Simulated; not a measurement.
This input was run:

```
crystal:
  lattice:
    - [4.6115651543, -2.7701974979, -0.0127938737]
    - [4.6115651543, 2.7701974979, -0.0127938737]
    - [-1.6167946067, 0.0, 8.1048382212]
  atoms:
    - { symbol: Al, position: [0.462912812, 0.9559130381, 0.6792423687] }
    - { symbol: Al, position: [0.540982889, 0.0659224211, 0.3783542376] }
    - { symbol: Al, position: [0.9559130381, 0.462912812, 0.6792423687] }
    - { symbol: Al, position: [0.0659224211, 0.540982889, 0.3783542376] }
    - { symbol: Al, position: [0.4556650763, 0.4556650763, 0.6737029184] }
    - { symbol: Al, position: [0.5648619913, 0.5648619913, 0.3888008] }
    - { symbol: Al, position: [0.9802232849, 0.9802232849, 0.798505114] }
    - { symbol: Al, position: [0.0580879148, 0.0580879148, 0.2189746981] }
    - { symbol: O, position: [0.0297216956, 0.0297216956, 0.0096170496] }
    - { symbol: O, position: [0.88520748, 0.88520748, 0.2949894237] }
basis:
  ecutwfc: 420
kpoints:
  mp_grid: { grid: [8, 8, 6] }
  band_path:
    path:
      - [[0.0, 0.0, 0.0], [-0.34390594, 0.34390594, 0.0]]
      - [[-0.65609406, -0.34390594, 0.0], [-0.5, -0.5, 0.0], [0.0, 0.0, 0.0], [-0.5, -0.5, 0.5], [-0.6768809, -0.3231191, 0.5]]
      - [[-0.3231191, 0.3231191, 0.5], [0.0, 0.0, 0.5], [0.0, 0.0, 0.0]]
      - [[-0.5, 0.0, 0.5], [0.0, 0.0, 0.0], [-0.5, 0.0, 0.0]]
    npoints: 14
hamiltonian:
  xc: pbe
scf:
  occupations: { method: gaussian, width: 0.1 }
  n_extra_bands: 25
output:
  forces: true
  stress: true
  eigenvalues: true
  populations: true
  dos: { projected: true, de: 0.02, nscf_kmesh: { grid: [10, 10, 8] } }
  bader: true
  write_density: true
  write_potential: true
  elf: true
  volumetric_format: npy
```

Command:
```bash
dft run input.yaml --threads 1 --pin off --max-ram 2560MiB --backend cpu --events-out ev --progress --plain --runs-dir out
```

What does the calculation give for the electronic structure? The path is Γ–C|C2–Y2–Γ–M2–D|D2–A–Γ|L2–Γ–V2.

A metal: 3 bands cross the Fermi level along this path. The last band that the electron count would fill rises to 0.11 eV above the Fermi level between Γ and M2, leaving holes there, and the next band dips to 0.93 eV below it at A, holding electrons: an overlap of 1.05 eV. At Γ the nearest levels lie 0.66 eV below and 0.83 eV above the Fermi level. The density of states at the Fermi level is about 3.1 per eV and cell (mean within 0.25 eV), or 0.31 per atom.

The structure is an invented one, so it need not be a known or stable phase.

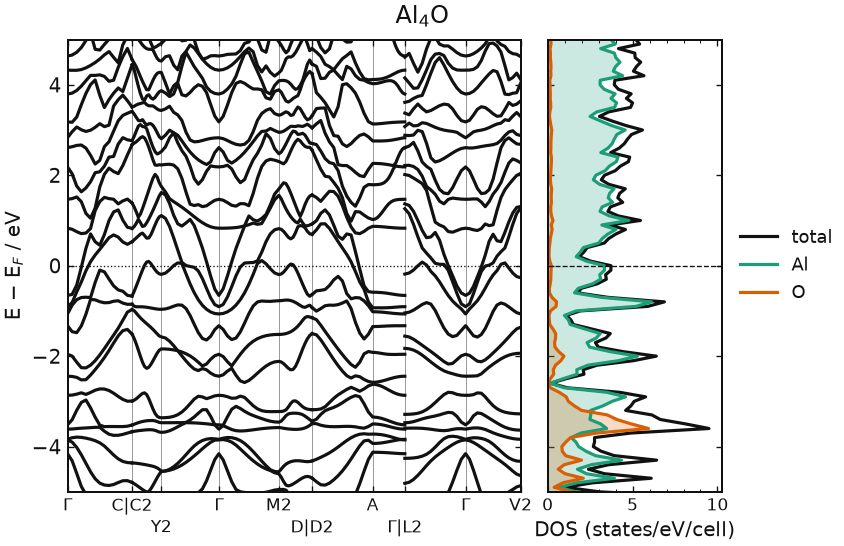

Band structure and density of states. Energies are counted from the Fermi level. The partial curves are projected on Löwdin-orthogonalised atomic shells.

The PBE single point behind this (10 atoms in its input) took 3.3 min of wall time on one thread of AMD EPYC 9R45 (Zen 5), with a peak memory of 1.4 GiB. The host was shared, and the program was a development build.
